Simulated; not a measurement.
# Ni3Se: a trial structure relaxed

Aim: relax Ni3Se from this start, BiF3 (D0_3) type (Fm-3m, No. 225), and see where it ends.

Method: DFT PBE, scalar-relativistic, plane waves, PAW.

### Step 1. The structure to begin with

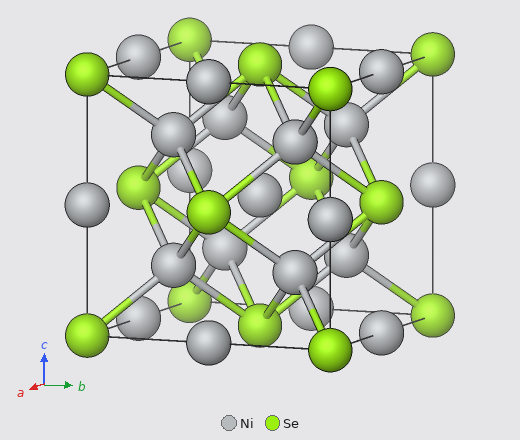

The starting structure, seen slightly off an axis (nickel light grey, selenium green). Atoms on the faces are drawn again on the opposite ones. The cell drawn here is the conventional one.

Coordinates:

```
Ni Se
1.0
     0.00000    3.16124    3.16124
     3.16124    0.00000    3.16124
     3.16124    3.16124    0.00000
Ni Se
3 1
Direct
  0.50000 0.50000 0.50000
  0.25000 0.25000 0.25000
  0.75000 0.75000 0.75000
  0.00000 0.00000 0.00000
```

### Step 2. A first look at the start

Contents of input.yaml:

```yaml
crystal:
  lattice:
    - [0.0, 3.1612387489, 3.1612387489]
    - [3.1612387489, 0.0, 3.1612387489]
    - [3.1612387489, 3.1612387489, 0.0]
  atoms:
    - { symbol: Ni, position: [0.5, 0.5, 0.5], spin: 2.0 }
    - { symbol: Ni, position: [0.25, 0.25, 0.25], spin: 2.0 }
    - { symbol: Ni, position: [0.75, 0.75, 0.75], spin: 2.0 }
    - { symbol: Se, position: [0.0, 0.0, 0.0] }
basis:
  ecutwfc: 420
kpoints:
  mp_grid: { grid: [6, 6, 6] }
hamiltonian:
  xc: pbe
scf:
  occupations: { method: gaussian, width: 0.1 }
  lower_state_search: "off"
output:
  forces: true
  stress: true
  eigenvalues: true
  populations: true
magnetization:
  spin_polarized: true
```

Started as:

```sh
dft run input.yaml --threads 1 --pin off --max-ram 2560MiB --backend cpu --events-out ev --progress --plain --runs-dir out
```

The program printed, cut to the lines that bear on the results:

```text
[...]
SCF converged after 22 iterations
Magnetization: 0.7404 μB (35.3702 up, 34.6298 down)
Absolute magnetization: 0.8667 μB (∫|ρ↑−ρ↓|, with the PAW one-centre terms)
Spin contamination: 0.0171 ħ² per cell (⟨S²⟩ above its minimum at these occupations)
Per-site moments (μB) at R_I (Å): [(0.42673538660931426, 1.1293066388897433), (0.18202741286399893, 1.1293066388897437), (0.18202741286399904, 1.1293066388897433), (-0.002216797801547518, 1.1293066388897435)]
Free energy (F): -22986.503968 eV
[...]
E sigma→0 (E₀):  -22986.491675 eV
Entropy (-TS):   -0.024585 eV (-6.146 meV/atom)
Fermi energy:    12.567223 eV
[...]
--- Forces (eV/Å), atoms counted from 1 ---
  atom   1  Ni     0.00000000    -0.00000000    -0.00000000
  atom   2  Ni     0.00000000     0.00000000     0.00000000
  atom   3  Ni    -0.00000000     0.00000000     0.00000000
  atom   4  Se    -0.00000000     0.00000000    -0.00000000
[...]
--- Stress (GPa, compression-positive) ---
      -20.919364       0.000000      -0.000000
        0.000000     -20.919364      -0.000000
        0.000000       0.000000     -20.919364
  P = ⅓ Tr σ = -20.9194 GPa (-209.194 kbar)
--- Band table (eV; the first three rows and the last of 32) ---
[...]
--- Löwdin populations: 4 sites ---
  site symbol       q [e]    m [muB]
     0     Ni     17.7374     0.4141
     1     Ni     17.6734     0.1767
     2     Ni     17.6734     0.1767
     3     Se     16.2994     0.0041
  spilling = 0.008806 (of n_electrons = 70.000000)
```

It took 13 s on 1 thread of Intel Xeon Platinum 8259CL at 2.50GHz (Skylake/Cascade Lake), shared host; peak memory 0.44 GiB.

Per atom:

```csv
atom,moment in the atom's sphere (μB),Löwdin electrons
Ni1,0.43,17.74
Ni2,0.18,17.67
Ni3,0.18,17.67
Se4,0.00,16.30
```

The Löwdin counts miss 0.62 of the 70 electrons, which the atomic orbitals do not span, so they are no charges.

The probe gives pressure -20.9 GPa, largest force 0.00 eV/Å, gap on this mesh none (metal). Stress or forces are large, so a loose relaxation on a coarse mesh comes first.

### Step 3. A loose first relaxation

Changes to input.yaml since step 2:

```diff
@@ -6,5 +6,5 @@
   atoms:
-    - { symbol: Ni, position: [0.5, 0.5, 0.5], spin: 2.0 }
-    - { symbol: Ni, position: [0.25, 0.25, 0.25], spin: 2.0 }
-    - { symbol: Ni, position: [0.75, 0.75, 0.75], spin: 2.0 }
+    - { symbol: Ni, position: [0.5, 0.5, 0.5], spin: 0.47 }
+    - { symbol: Ni, position: [0.25, 0.25, 0.25], spin: 0.2 }
+    - { symbol: Ni, position: [0.75, 0.75, 0.75], spin: 0.2 }
     - { symbol: Se, position: [0.0, 0.0, 0.0] }
@@ -26 +26,6 @@
   spin_polarized: true
+relax:
+  adjacent_minimum: "off"
+  f_tol: 0.04
+  max_steps: 70
+  cell: { stress_tol: 0.4 }
```

Started as:

```sh
dft run input.yaml --threads 1 --pin off --max-ram 2560MiB --backend cpu --events-out ev --progress --plain --runs-dir out
```

The program printed:

```text
Warning: RAYON_NUM_THREADS=1 ignored (pool sized by the plan → 1); use --threads N
Engine: dft, x86_64-unknown-linux-gnu
Pseudopotentials: kind: paw
Pseudopotential: Ni, paw, valence charge 18, recommended cutoff 420 eV (normal), Ni.paw
Pseudopotential: Se, paw, valence charge 16, recommended cutoff 420 eV (normal), Se.paw
Functional definition: PBE
  parameter kappa = 0.804
  parameter beta = 0.06672455060314922
  exchange = pbe_x(kappa = kappa, mu = beta*pi^2/3)
  correlation = pbe_c(beta = beta)
Crystal: 4 atoms, lattice volume = 63.183 Å³
Basis set: ecut = 420 eV, 1243 PW (Γ), exchange–correlation on 60×60×60 points (8 copies of the dense FFT grid, shifted against one another)
Bands: 43, of which v1, the nominal top of the filled ones, is band 35 counted from 1 (34 counted from 0)
Symmetry: 48 space group operations
Space group: Fm-3m (ITA 225), of the structure as read, at distance tolerance 4.0e-5 Å
Magnetic group: BNS 225.116 (UNI 1618), of the structure as read, at distance tolerance 4.0e-5 Å
k-points: 16 of 216
Non-local potential: Ni, projectors of the file, l = 0: 3, l = 1: 2, l = 2: 3, l = 3: 1
Non-local potential: Se, projectors of the file, l = 0: 2, l = 1: 2, l = 2: 3, l = 3: 1
PAW form: soft (Blöchl's): semilocal exchange-correlation on the pseudo side does not see the compensation charge
PAW one-centre angular grid: Ni, 590 points (default); XC on 64 Gauss nodes
PAW one-centre angular grid: Se, 590 points (default); XC on 64 Gauss nodes
Initial density: superposition of atomic densities (chi_scale 0.1, normalization cell, long waves kept (reshape's long-wave potential 0.00 eV rms))
Starting moments: Σ|m| = 0.87 μB on 3 of 4 sites
Initial wavefunctions: pseudopotential atomic-orbital guess
Functional: x = pbe(κ = 0.804, μ = 0.2195149727645171), c = pbe(β = 0.06672455060314922)
SCF iter   1: F=—  HF=-22997.596010 eV  |F-HF|=—  |Δ(HF+E_count)|=         —  Δρ=2.08e-1 (↑1.59e-1 ↓2.08e-1)  dr2=7.26e1  dr2_m=4.44e-1  M=0.079 μB ∫|m|=0.107 μB  β_m=0.30  ethr=3.10e-3  ⟨swp⟩=5.3  Hψ=4375  notcnv=0  defer=7
preconditioner: auto → Kerker (q_TF=auto, 2.775 Å⁻¹)  [metal: Δε(μ)=0.046 eV  Ē_g=8.680 eV  σ=0.100 eV  W_gap=0.25  n_scr=14 (ndim 8)  ℏωp=28.0 eV  f_vac=0.000  D(μ)=1.71/eV (n_scr^D=14)]
spin=Collinear: Kerker preconditioning applied to the charge; magnetization (m = ρ↑ − ρ↓) channel mixes plain (no charge-response kernel on spin).
SCF iter   2: F=—  HF=-22988.478442 eV  |F-HF|=—  |Δ(HF+E_count)|=    9.12e0  Δρ=3.50e-2 (↑3.50e-2 ↓3.16e-2)  dr2=3.47e0  dr2_m=3.17e-2  M=0.385 μB ∫|m|=0.417 μB  β_m=0.30  ethr=3.10e-3  ⟨swp⟩=3.7  Hψ=3512  notcnv=0  defer=76
SCF iter   3: F=—  HF=-22987.361748 eV  |F-HF|=—  |Δ(HF+E_count)|=    1.12e0  Δρ=2.89e-2 (↑2.26e-2 ↓2.89e-2)  dr2=3.23e0  dr2_m=2.41e-2  M=0.336 μB ∫|m|=0.374 μB  β_m=0.30  ethr=3.10e-3  ⟨swp⟩=2.3  Hψ=2269  notcnv=0  defer=76
SCF iter   4: F=—  HF=-22986.514309 eV  |F-HF|=—  |Δ(HF+E_count)|=   8.47e-1  Δρ=3.27e-2 (↑2.63e-2 ↓3.27e-2)  dr2=1.61e0  dr2_m=1.27e-2  M=0.411 μB ∫|m|=0.453 μB  β_m=0.30  ethr=3.10e-3  ⟨swp⟩=2.6  Hψ=2279  notcnv=0  defer=76
SCF iter   5: F=—  HF=-22986.499913 eV  |F-HF|=—  |Δ(HF+E_count)|=   1.44e-2  Δρ=2.38e-2 (↑1.68e-2 ↓2.38e-2)  dr2=6.68e-1  dr2_m=1.00e-2  M=0.483 μB ∫|m|=0.533 μB  β_m=0.30  ethr=2.30e-3  ⟨swp⟩=2.1  Hψ=1806  notcnv=0  defer=74
SCF iter   6: F=—  HF=-22986.503175 eV  |F-HF|=—  |Δ(HF+E_count)|=   3.26e-3  Δρ=8.36e-3 (↑7.30e-3 ↓8.36e-3)  dr2=9.18e-2  dr2_m=7.05e-4  M=0.456 μB ∫|m|=0.510 μB  β_m=1.00  ethr=9.54e-4  ⟨swp⟩=2.0  Hψ=1466  notcnv=0  defer=74
SCF iter   7: F=—  HF=-22986.501592 eV  |F-HF|=—  |Δ(HF+E_count)|=   1.58e-3  Δρ=5.06e-3 (↑1.82e-3 ↓5.06e-3)  dr2=2.47e-2  dr2_m=2.42e-3  M=0.485 μB ∫|m|=0.551 μB  β_m=1.00  ethr=1.31e-4  ⟨swp⟩=2.0  Hψ=2300  notcnv=0  defer=74
SCF iter   8: F=—  HF=-22986.497118 eV  |F-HF|=—  |Δ(HF+E_count)|=   4.47e-3  Δρ=1.54e-3 (↑1.54e-3 ↓1.13e-3)  dr2=1.93e-3  dr2_m=9.64e-5  M=0.492 μB ∫|m|=0.561 μB  β_m=1.00  ethr=3.53e-5  ⟨swp⟩=2.1  Hψ=2180  notcnv=0  defer=74
SCF iter   9: F=—  HF=-22986.500753 eV  |F-HF|=—  |Δ(HF+E_count)|=   3.64e-3  Δρ=1.73e-3 (↑1.73e-3 ↓7.32e-4)  dr2=2.46e-3  dr2_m=1.99e-4  M=0.504 μB ∫|m|=0.575 μB  β_m=1.00  ethr=2.76e-6  ⟨swp⟩=2.1  Hψ=2302  notcnv=0  defer=72
SCF iter  10: F=—  HF=-22986.500957 eV  |F-HF|=—  |Δ(HF+E_count)|=   2.04e-4  Δρ=1.37e-3 (↑1.37e-3 ↓3.21e-4)  dr2=8.52e-4  dr2_m=2.71e-4  M=0.519 μB ∫|m|=0.591 μB  β_m=1.00  ethr=2.76e-6  ⟨swp⟩=2.0  Hψ=1464  notcnv=0  defer=72
SCF iter  11: F=—  HF=-22986.501156 eV  |F-HF|=—  |Δ(HF+E_count)|=   2.00e-4  Δρ=7.83e-4 (↑7.83e-4 ↓6.86e-4)  dr2=3.96e-5  dr2_m=3.02e-4  M=0.534 μB ∫|m|=0.608 μB  β_m=1.00  ethr=1.22e-6  ⟨swp⟩=2.0  Hψ=1563  notcnv=0  defer=72
SCF iter  12: F=—  HF=-22986.501302 eV  |F-HF|=—  |Δ(HF+E_count)|=   1.46e-4  Δρ=8.19e-4 (↑5.18e-4 ↓8.19e-4)  dr2=5.94e-5  dr2_m=2.56e-4  M=0.548 μB ∫|m|=0.625 μB  β_m=1.00  ethr=5.65e-8  ⟨swp⟩=2.1  Hψ=2028  notcnv=0  defer=72
SCF iter  13: F=—  HF=-22986.501517 eV  |F-HF|=—  |Δ(HF+E_count)|=   2.15e-4  Δρ=7.19e-4 (↑5.34e-4 ↓7.19e-4)  dr2=4.20e-5  dr2_m=2.22e-4  M=0.561 μB ∫|m|=0.640 μB  β_m=0.30  ethr=5.65e-8  ⟨swp⟩=2.0  Hψ=1988  notcnv=0  defer=72
Mixer restart at iter 13: flushing history
spin-set hold released at iteration 13 (site moments contracting): the magnetisation degrees of freedom join the quasi-Newton model from the next iteration; the mixer history was flushed
SCF iter  14: F=—  HF=-22986.501999 eV  |F-HF|=—  |Δ(HF+E_count)|=   4.82e-4  Δρ=9.67e-4 (↑9.67e-4 ↓8.79e-4)  dr2=6.56e-5  dr2_m=4.72e-4  M=0.571 μB ∫|m|=0.652 μB  β_m=0.65  ethr=5.65e-8  ⟨swp⟩=2.0  Hψ=2335  notcnv=0  defer=72
SCF iter  15: F=—  HF=-22986.502631 eV  |F-HF|=—  |Δ(HF+E_count)|=   6.32e-4  Δρ=2.25e-3 (↑1.33e-3 ↓2.25e-3)  dr2=2.01e-3  dr2_m=1.45e-3  M=0.594 μB ∫|m|=0.679 μB  β_m=0.82  ethr=5.65e-8  ⟨swp⟩=2.0  Hψ=2399  notcnv=0  defer=72  recentre
SCF iter  16: F=—  HF=-22986.502793 eV  |F-HF|=—  |Δ(HF+E_count)|=   1.62e-4  Δρ=2.33e-3 (↑1.45e-3 ↓2.33e-3)  dr2=1.85e-3  dr2_m=1.70e-3  M=0.603 μB ∫|m|=0.690 μB  β_m=0.06  ethr=5.65e-8  ⟨swp⟩=2.0  Hψ=2246  notcnv=0  defer=72
SCF iter  17: F=—  HF=-22986.502143 eV  |F-HF|=—  |Δ(HF+E_count)|=   6.50e-4  Δρ=4.79e-4 (↑4.79e-4 ↓3.66e-4)  dr2=1.60e-5  dr2_m=9.90e-5  M=0.598 μB ∫|m|=0.686 μB  β_m=0.06  ethr=5.65e-8  ⟨swp⟩=2.0  Hψ=2432  notcnv=0  defer=72
SCF iter  18: F=—  HF=-22986.502508 eV  |F-HF|=—  |Δ(HF+E_count)|=   3.65e-4  Δρ=2.93e-4 (↑2.93e-4 ↓1.17e-4)  dr2=6.60e-5  dr2_m=5.09e-6  M=0.630 μB ∫|m|=0.725 μB  β_m=0.08  ethr=2.29e-8  ⟨swp⟩=2.4  Hψ=2456  notcnv=0  defer=72
SCF iter  19: F=—  HF=-22986.503660 eV  |F-HF|=—  |Δ(HF+E_count)|=   1.15e-3  Δρ=3.95e-4 (↑3.95e-4 ↓1.87e-4)  dr2=4.77e-5  dr2_m=3.99e-5  M=0.688 μB ∫|m|=0.798 μB  β_m=0.24  ethr=2.29e-8  ⟨swp⟩=3.0  Hψ=2677  notcnv=0  defer=72
SCF iter  20: F=—  HF=-22986.503954 eV  |F-HF|=—  |Δ(HF+E_count)|=   2.94e-4  Δρ=3.44e-4 (↑3.44e-4 ↓1.32e-4)  dr2=4.24e-5  dr2_m=2.81e-5  M=0.751 μB ∫|m|=0.880 μB  β_m=0.38  ethr=2.29e-8  ⟨swp⟩=3.0  Hψ=2770  notcnv=0  defer=72
SCF iter  21: F=—  HF=-22986.503965 eV  |F-HF|=—  |Δ(HF+E_count)|=   1.08e-5  Δρ=1.70e-4 (↑1.70e-4 ↓3.91e-5)  dr2=1.90e-5  dr2_m=4.21e-6  M=0.745 μB ∫|m|=0.871 μB  β_m=0.58  ethr=2.29e-8  ⟨swp⟩=2.0  Hψ=1985  notcnv=0  defer=72
SCF iter  22: F=—  HF=-22986.503965 eV  |F-HF|=—  |Δ(HF+E_count)|=   6.51e-9  Δρ=1.36e-4 (↑1.36e-4 ↓3.55e-5)  dr2=6.32e-6  dr2_m=4.12e-6  M=0.746 μB ∫|m|=0.873 μB  β_m=0.73  ethr=2.29e-8  ⟨swp⟩=1.0  Hψ=1304  notcnv=0  defer=72
SCF iter  23: F=—  HF=-22986.503967 eV  |F-HF|=—  |Δ(HF+E_count)|=   2.27e-6  Δρ=8.38e-5 (↑1.76e-5 ↓8.38e-5)  dr2=2.58e-6  dr2_m=1.36e-6  M=0.742 μB ∫|m|=0.868 μB  β_m=0.86  ethr=9.03e-9  ⟨swp⟩=1.6  Hψ=1529  notcnv=0  defer=72
SCF iter  24: F=—  HF=-22986.503967 eV  |F-HF|=—  |Δ(HF+E_count)|=   1.42e-7  Δρ=4.77e-5 (↑4.77e-5 ↓4.27e-5)  dr2=2.11e-6  dr2_m=6.40e-7  M=0.738 μB ∫|m|=0.863 μB  β_m=0.93  ethr=3.69e-9  ⟨swp⟩=2.0  Hψ=2014  notcnv=0  defer=72
SCF iter  25: F=—  HF=-22986.503968 eV  |F-HF|=—  |Δ(HF+E_count)|=   4.24e-7  Δρ=1.27e-5 (↑6.15e-6 ↓1.27e-5)  dr2=1.67e-7  dr2_m=1.13e-8  M=0.740 μB ∫|m|=0.866 μB  β_m=0.97  ethr=3.01e-9  ⟨swp⟩=2.0  Hψ=1709  notcnv=0  defer=72
SCF iter  26: F=-22986.503967 eV  HF=-22986.503968 eV  |F-HF|=2.72e-8  |Δ(HF+E_count)|=   3.46e-9  Δρ=4.98e-6 (↑2.89e-6 ↓4.98e-6)  dr2=2.74e-8  dr2_m=9.99e-10  M=0.740 μB ∫|m|=0.866 μB  ethr=1.43e-10  ⟨swp⟩=9.7  Hψ=5195  notcnv=0
SCF 1 converged in 26 iterations: F = -22986.503967 eV  dr2 = 2.74e-8
relax step   1: F+E_penalty+E_count = -22986.50396749 eV  Δ(F+E_penalty+E_count) = +0.000e0 eV  max|allowed force component| = 2.544e-17 eV/Å  Δτ_max = 0.0000 Å  P = -20.920 GPa  Ω = 63.183 Å³  (26 SCF iters, dr2 threshold 1.00e-7 eV, accepted)
[... 29 lines left out ...]
relax step   2: F+E_penalty+E_count = -22987.47739076 eV  Δ(F+E_penalty+E_count) = -9.734e-1 eV  max|allowed force component| = 2.591e-16 eV/Å  Δτ_max = 0.0000 Å  P = -12.806 GPa  Ω = 54.386 Å³  energy of the carried Pulay correction = +2.134e-3 eV  (17 SCF iters, dr2 threshold 4.00e-7 eV, accepted)
[... 27 lines left out ...]
relax step   3: F+E_penalty+E_count = -22987.66636664 eV  Δ(F+E_penalty+E_count) = -1.890e-1 eV  max|allowed force component| = 2.035e-16 eV/Å  Δτ_max = 0.0000 Å  P = +8.644 GPa  Ω = 46.445 Å³  energy of the carried Pulay correction = +4.355e-3 eV  (15 SCF iters, dr2 threshold 4.00e-7 eV, accepted)
[... 23 lines left out ...]
relax step   4: F+E_penalty+E_count = -22987.72329657 eV  Δ(F+E_penalty+E_count) = -5.693e-2 eV  max|allowed force component| = 1.665e-16 eV/Å  Δτ_max = 0.0000 Å  P = -1.649 GPa  Ω = 49.349 Å³  energy of the carried Pulay correction = +3.507e-3 eV  (13 SCF iters, dr2 threshold 4.00e-7 eV, accepted)
[... 22 lines left out ...]
relax step   5: F+E_penalty+E_count = -22987.72626764 eV  Δ(F+E_penalty+E_count) = -2.971e-3 eV  max|allowed force component| = 1.480e-16 eV/Å  Δτ_max = 0.0000 Å  P = -0.031 GPa  Ω = 48.817 Å³  energy of the carried Pulay correction = +3.659e-3 eV  (12 SCF iters, dr2 threshold 4.00e-7 eV, accepted)
[... 15 lines left out ...]
relax step   6: F+E_penalty+E_count = -22987.72003313 eV  Δ(F+E_penalty+E_count) = +6.235e-3 eV  max|allowed force component| = 2.776e-16 eV/Å  Δτ_max = 0.0000 Å  P = -0.006 GPa  Ω = 48.817 Å³  stress off target by 6.46e-3 GPa  SCF on the basis re-selected at this cell (its energy is not comparable with the rows above)  (9 SCF iters)
basis re-selected at this cell: Δ(F+E_penalty+E_count) = +6.235e-3 eV, ΔP = +0.024 GPa vs the last step (what re-selecting the basis moved, of the pressure what is left beyond the Pulay correction that the steps carried, after the strain that the cell walked since its last selection, with what the two solves' SCF thresholds leave and, on support functions, any second-order correction that the steps lacked; it is no measure of the basis error at this ecutwfc). This SCF's stress stands 6.46e-3 GPa from its target on what of the cell is left free (relax.cell.stress_tol is 4.00e-1 GPa) and its largest allowed force component is 2.78e-16 eV/Å (relax.f_tol is 4.00e-2 eV/Å): within both
SCF converged after 9 iterations
Magnetization: 0.0000 μB (35.0000 up, 35.0000 down)
Absolute magnetization: 0.0000 μB (∫|ρ↑−ρ↓|, with the PAW one-centre terms)
Spin contamination: 0.0000 ħ² per cell (⟨S²⟩ above its minimum at these occupations)
Per-site moments (μB) at R_I (Å): [(2.0261038937166034e-6, 1.0362563130452722), (8.077598890071114e-7, 1.0362563130452729), (8.07759888938357e-7, 1.0362563130452722), (7.89104757886195e-10, 1.0362563130452727)]
Free energy (F): -22987.720033 eV
Harris-Foulkes:  -22987.720033 eV  (|F-HF|=1.62e-9)
Internal energy: -22987.704423 eV  (E = F + TS)
E sigma→0 (E₀):  -22987.712228 eV
Entropy (-TS):   -0.015610 eV (-3.902 meV/atom)
Fermi energy:    17.691056 eV
--- Per-component energies (eV) ---
  E_band       = -1126.405132
  E_kinetic    = 972.778048
  E_local      = -12463.304413  (includes V_loc(G=0)·N_el)
  E_nonlocal   = 1336.853625
  E_hartree    = 5424.813917
  E_xc         = -357.355532
  E_vxc        = -424.773776  (∫ρ·V_xc dr)
  E_paw        = -6822.667985  (= ΣΔE_a)
  E_vpaw       = -1397.586735  (= ΣTr[D̂ρ^β])
  E_aug_tail   = 0.001275  (compensation charges beyond the density's cutoff)
  E_ewald      = -11078.823358
  E_smearing   = -0.015610  (= −TS)
  E_closure    = 0.000000  (closes the sum)
  Σ components = -22987.720033   (vs F -22987.720033, Δ=0.00e0)
--- Forces (eV/Å), atoms counted from 1 ---
  atom   1  Ni     0.00000000     0.00000000    -0.00000000
  atom   2  Ni     0.00000000    -0.00000000    -0.00000000
  atom   3  Ni    -0.00000000     0.00000000     0.00000000
  atom   4  Se    -0.00000000     0.00000000     0.00000000
  max |Σ_I F_I| component: 3.70e-17 eV/Å
--- Stress (GPa, compression-positive) ---
       -0.006458       0.000000       0.000000
        0.000000      -0.006458      -0.000000
        0.000000       0.000000      -0.006458
  P = ⅓ Tr σ = -0.0065 GPa (-0.065 kbar)
--- Band table (eV; the first three rows and the last of 32) ---
  k-point 0 ↑: bands = ["-85.2560", "-85.2516", "-84.9181", "-45.6894", "-45.6894", "-45.6894", "-45.6772", "-45.6772", "-45.6772", "-45.3412", "-45.3412", "-45.3412", "-31.8925", "-31.8925", "-31.8925", "-31.8879", "-31.8879", "1.8645", "12.2788", "12.2788", "12.2788", "14.2906", "14.2906", "15.0991", "15.4296", "15.4296", "15.4296", "16.6512", "16.6512", "16.6512", "17.0394", "17.0394", "17.1377", "17.1377", "18.3499", "18.3499", "18.3499", "22.2012", "22.2012", "22.2012", "25.0988", "25.0988", "25.0988"]
[... 3 lines left out ...]
--- Relaxed structure (5 steps of the walk, 5 accepted, 1 SCFs on fresh bases) ---
  F+E_penalty+E_count = -22987.72003313 eV   max|allowed force component| = 2.776e-16 eV/Å   (the final SCF, on the basis selected at the relaxed cell)
  cell:  # Å, volume = 48.8166 Å³
    - [1.404809993661323e-33, 2.9007653880539994, 2.9007653880539994]
    - [2.9007653880539994, -1.2991954708115099e-33, 2.9007653880539994]
    - [2.9007653880539994, 2.9007653880539994, -6.634184338728561e-35]
  atoms:
    - { symbol: Ni, position: [0.5, 0.5, 0.5] }
    - { symbol: Ni, position: [0.25, 0.25, 0.25] }
    - { symbol: Ni, position: [0.7499999999999999, 0.7499999999999999, 0.7499999999999999] }
    - { symbol: Se, position: [8.726980447300357e-34, -7.467264964940356e-34, -6.64027920274873e-34] }
--- Löwdin populations: 4 sites ---
  site symbol       q [e]    m [muB]
     0     Ni     17.7641     0.0000
     1     Ni     17.6837     0.0000
     2     Ni     17.6837     0.0000
     3     Se     16.1753     0.0000
  spilling = 0.009904 (of n_electrons = 70.000000)
```

Run time: 62 s. Hardware: 1 thread of Intel Xeon Platinum 8259CL at 2.50GHz (Skylake/Cascade Lake), shared host; peak memory 0.45 GiB.

The steps of the relaxation:

```csv
step,energy from step 1 (eV/cell),largest force component (eV/Å),pressure (GPa),volume (Å³)
1,0.0000,0.0000,-20.92,63.18
2,-0.9734,0.0000,-12.81,54.39
3,-1.1624,0.0000,8.64,46.45
4,-1.2193,0.0000,-1.65,49.35
5,-1.2223,0.0000,-0.03,48.82
6,-1.2161,0.0000,-0.01,48.82
```

Step 1 is the start. Step 6 repeats the geometry before it on a plane-wave basis chosen anew for that cell, so its energy need not be comparable with the rows above.

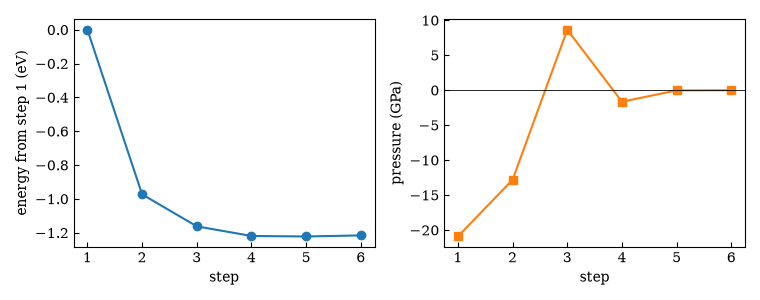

Energy and pressure along the relaxation.

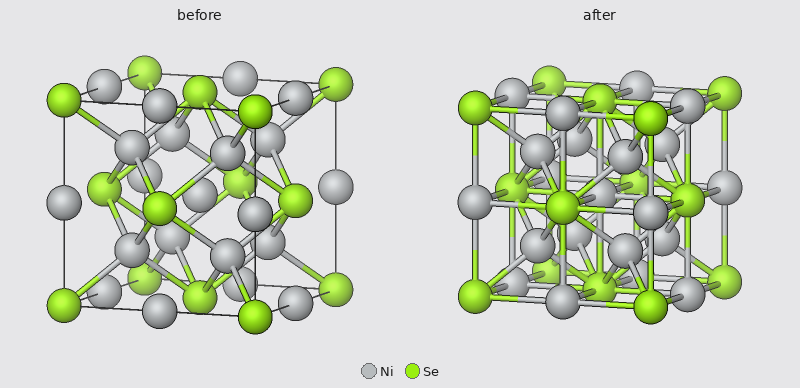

Before and after, at one scale.

Lengths and angles in the start's conventional setting:

|  | before | after | change |
| --- | --- | --- | --- |
| a (Å) | 6.322 | 5.802 | -8.2 % |
| b (Å) | 6.322 | 5.802 | -8.2 % |
| c (Å) | 6.322 | 5.802 | -8.2 % |
| volume (Å³/atom) | 15.80 | 12.20 | -22.7 % |
| shortest distance (Å) | 2.738 | 2.512 | -8.2 % |
| space group (0.01 Å) | Fm-3m | Fm-3m | same |

The run keeps the 48 symmetry operations of the start, so it could not have lowered the symmetry.

Per atom:

| atom | Löwdin electrons |
| --- | --- |
| Ni1 | 17.76 |
| Ni2 | 17.68 |
| Ni3 | 17.68 |
| Se4 | 16.18 |

The Löwdin counts miss 0.69 of the 70 electrons, which the atomic orbitals do not span, so they are no charges.

(Continued in part 2 of 2.)
